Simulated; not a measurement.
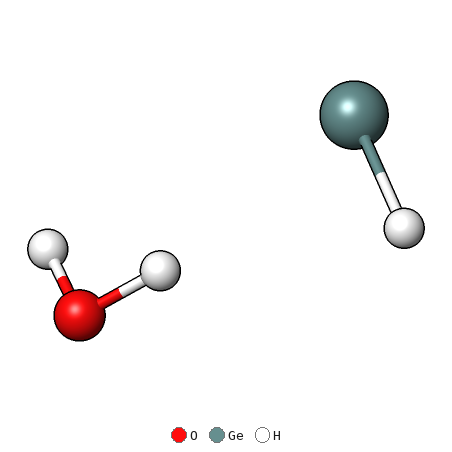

The picture shows a molecular structure as a ball-and-stick model.

State: charge −1, singlet. Computed geometry: PBE0-D4/def2-TZVPD optimisation. No frequency run is at hand to confirm it as a minimum.

Describe the molecule.

The species is GeH3O(-). Judged by distances it falls into 2 fragments: H2O, GeH. All atoms lie on one plane. Coordination: 1 O bent.

Timing: the PBE0-D4/def2-TZVPD run behind this (5 atoms in its input) took 12 s of wall time on 2 threads of Arm Neoverse V2. The host was shared with other jobs. The program was a development build.
